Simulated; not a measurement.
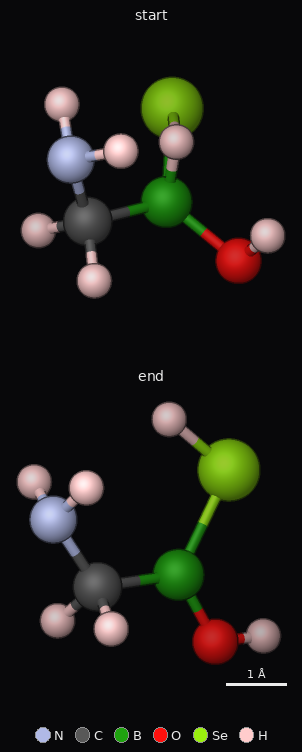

The structure of CH$_{6}$BNOSe before (top) and after (bottom) a relaxation, at one scale.

A ball-and-stick model, seen at a tilt.

The run was meant to prepare an end point of a later path (hydrogen shift) calculation, from a guessed geometry; whether the relaxed structure still is that end point isn't judged here.

Level of theory: RHF/def2-SVP.

Input file:
```yaml
crystal:
  periodic: [false, false, false]
  atoms:
    - { symbol: "N", position_ang: [-1.3173, 0.477, 0.7618] }
    - { symbol: C, position_ang: [-0.0377, 0.0153, 1.0785] }
    - { symbol: B, position_ang: [0.7634, -0.3696, -0.2455] }
    - { symbol: O, position_ang: [2.1114, 0.342, -0.5497] }
    - { symbol: Se, position_ang: [0.1607, -1.8616, -1.4528] }
    - { symbol: H, position_ang: [-1.9013, -0.2063, 0.2442] }
    - { symbol: H, position_ang: [-1.2471, 1.3473, 0.1141] }
    - { symbol: H, position_ang: [-0.0886, -0.8615, 1.721] }
    - { symbol: H, position_ang: [0.5247, 0.8146, 1.6856] }
    - { symbol: H, position_ang: [1.7587, 1.0924, -1.0925] }
    - { symbol: H, position_ang: [-0.12565, -0.0284, -0.92526] }
basis:
  gaussian: { orbitals: def2-SVP }
hamiltonian:
  xc: hf
relax:
  f_tol: 0.02
  max_steps: 50
```

Run as
```bash
dft run input.yaml --threads 2 --pin off --max-ram 3072MiB --backend cpu --events-out ev --progress --plain --runs-dir out
```

Question: What changed between the two?

Answer: The energy falls by 454.2 kJ/mol in 19 accepted moves (20 points after the start). The largest force component goes from 6.7 to 0.019 eV/Å. The line search rejected the trial step at point 14 of the run, counted from 0. The forces were under the threshold at step 17 (counted from 0), but the run went on from there. The atom that moves furthest after the best rigid fit is H10 (1.61 Å). By element the largest moves are H 1.61 Å, Se 1.47 Å, O 0.56 Å, B 0.39 Å, N 0.31 Å, C 0.30 Å. Among the contacts that change: B3–H11 1.170 → 2.611 Å, Se5–H11 1.929 → 1.451 Å, B3–O4 1.554 → 1.347 Å, N1–H7 1.087 → 1.004 Å. Bonds break, among them: B3–H11 (1.17 → 2.61 Å). Bond angles that change, for instance: B3–Se5–H11 34.5° → 97.6°, B3–O4–H10 98.3° → 117.9°, N1–C2–B3 110.6° → 121.9°. Among other motions, groups turn about B3–O4 by about 90°, B3–Se5 by about 75°, C2–B3 by about 60°. Cost: 39 s on 2 threads of Intel(R) Xeon(R) Platinum 8488C (Sapphire Rapids), with other jobs on the host, peak memory 0.3 GiB.

Limits of the set-up: Hartree-Fock leaves out electron correlation.
